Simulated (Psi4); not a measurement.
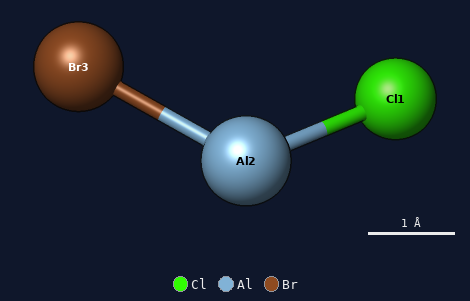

*The structure as given in the input (ball-and-stick view, seen at an oblique angle; atoms are numbered from 1 in the order of the input). Sticks mark near contacts.*

Bond lengths as drawn: Al–Br 2.27 Å and Al–Cl 2.10 Å.

## Energy and gradient calculation, with input and output: AlBrCl

The run: energy and gradient calculation of AlBrCl, multiplicity 2. Method and program: HF/def2-SVPD, UHF (Psi4 1.11).

The geometry comes from this level: PBE0-D4/def2-TZVP.

The input (calc.in)
```
memory 1600 mb

molecule system {
  0 2
  Cl     0.439900     1.761100     0.423900
  Al    -0.648100     0.131300    -0.337700
  Br     0.197100    -1.957200    -0.099400
  symmetry c1
}

set {
  basis     def2-SVPD
  reference uhf
  scf_type  df
}

gradient('scf')
```

Machine: 1 thread of Intel Xeon @ 2.90GHz (Ice Lake), 64 GiB of memory available, shared host.

Run as:
```bash
psi4 -n 1 calc.in calc.out
```

The program's output
```
Psi4 1.11 release

gradient() will perform analytic gradient computation.

   => Loading Basis Set <=

    Name: DEF2-SVPD
    Role: ORBITAL
    Keyword: BASIS

         ---------------------------------------------------------
                                   SCF
                              UHF Reference
                        1 Threads,   1525 MiB Core
         ---------------------------------------------------------

  ==> Geometry <==

    Molecular point group: c1
    Full point group: Cs

    Geometry (in Angstrom), charge = 0, multiplicity = 2:

       Center              X                  Y                   Z               Mass
    ------------   -----------------  -----------------  -----------------  -----------------
         CL           0.512043416363     2.405501555891     0.000000000000    34.968852682000
         AL          -0.807427871456     0.768729696217    -0.000000000000    26.981538530000
         BR           0.049165701512    -1.328704362520     0.000000000000    78.918337600000

  Running in c1 symmetry.

  Rotational constants: A =      0.65851  B =      0.04696  C =      0.04384 [cm^-1]
  Rotational constants: A =  19741.51678  B =   1407.87342  C =   1314.15405 [MHz]
  Nuclear repulsion =  245.578057614561999

  Charge       = 0
  Multiplicity = 2
  Electrons    = 65
  Nalpha       = 33
  Nbeta        = 32

  ==> Algorithm <==

  SCF Algorithm Type is DF.
  DIIS enabled.
  MOM disabled.
  Fractional occupation disabled.
  Guess Type is SAD.
  Energy threshold   = 1.00e-08
  Density threshold  = 1.00e-08
  Integral threshold = 1.00e-12

  ==> Primary Basis <==

  Basis Set: DEF2-SVPD
    Blend: DEF2-SVPD
    Number of shells: 36
    Number of basis functions: 92
    Number of Cartesian functions: 100
    Spherical Harmonics?: true
    Max angular momentum: 2

   => Loading Basis Set <=

    Name: (DEF2-SVPD AUX)
    Role: JKFIT
    Keyword: DF_BASIS_SCF

  ==> Integral Setup <==

  DFHelper Memory: AOs need 0.036 GiB; user supplied 1.118 GiB.
  SCF_SUBTYPE=INCORE selected. In-core MEM_DF algorithm will be used.
  Using in-core AOs.

  ==> MemDFJK: Density-Fitted J/K Matrices <==

    J tasked:                   Yes
    K tasked:                   Yes
    wK tasked:                   No
    Memory [MiB]:              1144
    Algorithm:                 Core
    Schwarz Cutoff:           1E-12
    Mask sparsity (%):       3.8989
    Fitting Condition:        1E-10

   => Auxiliary Basis Set <=

  Basis Set: (DEF2-SVPD AUX)
    Blend: DEF2-UNIVERSAL-JKFIT
    Number of shells: 136
    Number of basis functions: 522
    Number of Cartesian functions: 681
    Spherical Harmonics?: true
    Max angular momentum: 5

  Minimum eigenvalue in the overlap matrix is 1.8723925804E-03.
  Reciprocal condition number of the overlap matrix is 3.4033901671E-04.
    Using symmetric orthogonalization.

  ==> Pre-Iterations <==

  SCF Guess: Superposition of Atomic Densities via on-the-fly atomic UHF (no occupation information).

   -------------------------
    Irrep   Nso     Nmo
   -------------------------
     A         92      92
   -------------------------
    Total      92      92
   -------------------------

  ==> Iterations <==

                           Total Energy        Delta E     RMS |[F,P]|

   @DF-UHF iter SAD: -3271.31734809099817   -3.27132e+03   0.00000e+00
   @DF-UHF iter   1: -3273.19399791907153   -1.87665e+00   1.19342e-02 DIIS/ADIIS
   @DF-UHF iter   2: -3273.36413088394647   -1.70133e-01   6.64942e-03 DIIS/ADIIS
   @DF-UHF iter   3: -3273.42752395522575   -6.33931e-02   3.11563e-04 DIIS/ADIIS
   @DF-UHF iter   4: -3273.42841194751372   -8.87992e-04   9.29759e-05 DIIS
   @DF-UHF iter   5: -3273.42856979706994   -1.57850e-04   3.22845e-05 DIIS
   @DF-UHF iter   6: -3273.42859260307068   -2.28060e-05   7.96478e-06 DIIS
   @DF-UHF iter   7: -3273.42859392803985   -1.32497e-06   2.70009e-06 DIIS
   @DF-UHF iter   8: -3273.42859408659433   -1.58554e-07   9.86233e-07 DIIS
   @DF-UHF iter   9: -3273.42859410652181   -1.99275e-08   3.96507e-07 DIIS
   @DF-UHF iter  10: -3273.42859410976098   -3.23917e-09   1.26515e-07 DIIS
   @DF-UHF iter  11: -3273.42859411008976   -3.28782e-10   4.06806e-08 DIIS
   @DF-UHF iter  12: -3273.42859411011932   -2.95586e-11   1.43580e-08 DIIS
   @DF-UHF iter  13: -3273.42859411012523   -5.91172e-12   6.13738e-09 DIIS
  Energy and wave function converged.

  ==> Post-Iterations <==

   @Spin Contamination Metric:   3.693151655E-03
   @S^2 Expected:                7.500000000E-01
   @S^2 Observed:                7.536931517E-01
   @S   Expected:                5.000000000E-01
   @S   Observed:                5.000000000E-01

    Orbital Energies [Eh]
    ---------------------

    Alpha Occupied:

       1A   -489.978315     2A   -104.802307     3A    -65.146080
       4A    -58.552698     5A    -58.518049     6A    -58.516960
       7A    -58.516893     8A    -10.564424     9A     -9.837263
      10A     -8.039989    11A     -8.036428    12A     -8.036368
      13A     -7.451963    14A     -7.446474    15A     -7.446054
      16A     -4.980648    17A     -3.297140    18A     -3.294394
      19A     -3.293361    20A     -3.192500    21A     -3.190939
      22A     -3.190293    23A     -3.185956    24A     -3.185936
      25A     -1.094474    26A     -1.014687    27A     -0.591418
      28A     -0.514434    29A     -0.488140    30A     -0.483767
      31A     -0.437425    32A     -0.435074    33A     -0.342443

    Alpha Virtual:

      34A      0.019911    35A      0.056773    36A      0.082858
      37A      0.089633    38A      0.105235    39A      0.111487
      40A      0.116069    41A      0.129253    42A      0.151740
      43A      0.164945    44A      0.167284    45A      0.190317
      46A      0.190856    47A      0.218340    48A      0.230138
      49A      0.251670    50A      0.268544    51A      0.295719
      52A      0.308509    53A      0.322014    54A      0.333749
      55A      0.337709    56A      0.361653    57A      0.372202
      58A      0.384717    59A      0.396251    60A      0.430890
      61A      0.449867    62A      0.494541    63A      0.601742
      64A      0.654706    65A      0.674750    66A      0.686736
      67A      0.734349    68A      0.756695    69A      0.793624
      70A      0.832799    71A      0.933270    72A      0.935044
      73A      0.977533    74A      1.002241    75A      1.010238
      76A      1.011415    77A      1.064878    78A      1.121237
      79A      1.230155    80A      1.235634    81A      1.262861
      82A      1.288321    83A      1.308198    84A      1.319749
      85A      1.371265    86A      1.434781    87A      1.716880
      88A      4.035680    89A      4.037610    90A      4.062085
      91A      4.076997    92A      4.190722

    Beta Occupied:

       1A   -489.977749     2A   -104.801199     3A    -65.145739
       4A    -58.546702     5A    -58.516897     6A    -58.516841
       7A    -58.516500     8A    -10.563168     9A     -9.836128
      10A     -8.036498    11A     -8.035968    12A     -8.034995
      13A     -7.448974    14A     -7.446243    15A     -7.445305
      16A     -4.968970    17A     -3.289690    18A     -3.289343
      19A     -3.283581    20A     -3.191399    21A     -3.190065
      22A     -3.189268    23A     -3.185750    24A     -3.185715
      25A     -1.085376    26A     -1.004534    27A     -0.566692
      28A     -0.496081    29A     -0.482550    30A     -0.476369
      31A     -0.436381    32A     -0.430353

    Beta Virtual:

      33A     -0.007433    34A      0.060754    35A      0.080407
      36A      0.091285    37A      0.098785    38A      0.114327
      39A      0.115647    40A      0.125660    41A      0.131029
      42A      0.155483    43A      0.166826    44A      0.175348
      45A      0.192550    46A      0.195400    47A      0.220747
      48A      0.234732    49A      0.266155    50A      0.290372
      51A      0.297115    52A      0.310804    53A      0.326911
      54A      0.340479    55A      0.347855    56A      0.373340
      57A      0.377477    58A      0.390104    59A      0.403124
      60A      0.451807    61A      0.467910    62A      0.515867
      63A      0.619004    64A      0.683898    65A      0.693661
      66A      0.707723    67A      0.747907    68A      0.776539
      69A      0.806403    70A      0.839622    71A      0.934359
      72A      0.936514    73A      0.984449    74A      1.009644
      75A      1.012629    76A      1.016510    77A      1.067712
      78A      1.131206    79A      1.231264    80A      1.237701
      81A      1.268879    82A      1.295648    83A      1.309431
      84A      1.326677    85A      1.377792    86A      1.440244
      87A      1.722244    88A      4.036288    89A      4.038371
      90A      4.064642    91A      4.079890    92A      4.194016

    Final Occupation by Irrep:
              A
    DOCC [    32 ]
    SOCC [     1 ]
    NA   [    33 ]
    NB   [    32 ]

  @DF-UHF Final Energy: -3273.42859411012523

   => Energetics <=

    Nuclear Repulsion Energy =            245.5780576145619989
    One-Electron Energy =               -5044.2889830593639999
    Two-Electron Energy =                1525.2823313346773375
    Total Energy =                      -3273.4285941101252320

  UHF NO Occupations:
  HONO-2 :   31  A 1.9997211
  HONO-1 :   32  A 1.9987932
  HONO-0 :   33  A 1.0000000
  LUNO+0 :   34  A 0.0012068
  LUNO+1 :   35  A 0.0002789
  LUNO+2 :   36  A 0.0002631
  LUNO+3 :   37  A 0.0000355

Computation Completed

Properties will be evaluated at   0.000000,   0.000000,   0.000000 [a0]

Properties computed using the SCF density matrix

 Multipole Moments:

 ------------------------------------------------------------------------------------
     Multipole            Electronic (a.u.)      Nuclear  (a.u.)        Total (a.u.)
 ------------------------------------------------------------------------------------

 L = 1.  Multiply by 2.5417464519 to convert [e a0] to [Debye]
 Dipole X            :         -0.5355684           -0.1342172           -0.6697856
 Dipole Y            :         -8.1941900            8.2814598            0.0872699
 Dipole Z            :         -0.0000000           -0.0000000           -0.0000000
 Magnitude           :                                                    0.6754471

 ------------------------------------------------------------------------------------

	total time  =          2 seconds =       0.03 minutes

         ------------------------------------------------------------
                                   SCF GRAD
         ------------------------------------------------------------

  ==> Geometry <==

    Molecular point group: c1
    Full point group: Cs

    Geometry (in Angstrom), charge = 0, multiplicity = 2:

       Center              X                  Y                   Z               Mass
    ------------   -----------------  -----------------  -----------------  -----------------
         CL           0.512043416363     2.405501555891     0.000000000000    34.968852682000
         AL          -0.807427871456     0.768729696217    -0.000000000000    26.981538530000
         BR           0.049165701512    -1.328704362520     0.000000000000    78.918337600000

  Nuclear repulsion =  245.578057614561999

  ==> Basis Set <==

  Basis Set: DEF2-SVPD
    Blend: DEF2-SVPD
    Number of shells: 36
    Number of basis functions: 92
    Number of Cartesian functions: 100
    Spherical Harmonics?: true
    Max angular momentum: 2

  ==> DFJKGrad: Density-Fitted SCF Gradients <==

    Gradient:                    1
    J tasked:                  Yes
    K tasked:                  Yes
    wK tasked:                  No
    Integrals threads:           1
    Memory [MiB]:             1144
    Schwarz Cutoff:          1E-12
    Fitting Condition:       1E-10

   => Auxiliary Basis Set <=

  Basis Set: (DEF2-SVPD AUX)
    Blend: DEF2-UNIVERSAL-JKFIT
    Number of shells: 136
    Number of basis functions: 522
    Number of Cartesian functions: 681
    Spherical Harmonics?: true
    Max angular momentum: 5

  -Total Gradient:
     Atom            X                  Y                   Z
    ------   -----------------  -----------------  -----------------
       1       -0.004794161491    -0.005349747240     0.000000000006
       2        0.006341261757     0.002481617592    -0.000000000012
       3       -0.001547100268     0.002868129312     0.000000000006

	total time  =          1 seconds =       0.02 minutes

    Psi4 run time: 0:00:02.80
```

Results in brief

- outcome: converged
- total energy: −3273.428594 hartree
- basis functions: 92
- largest force: 0.369 eV/Å
- ⟨S²⟩: 0.754
- dipole moment: 1.72 D
- wall time: 4.2 s
- peak memory: 0.26 GiB
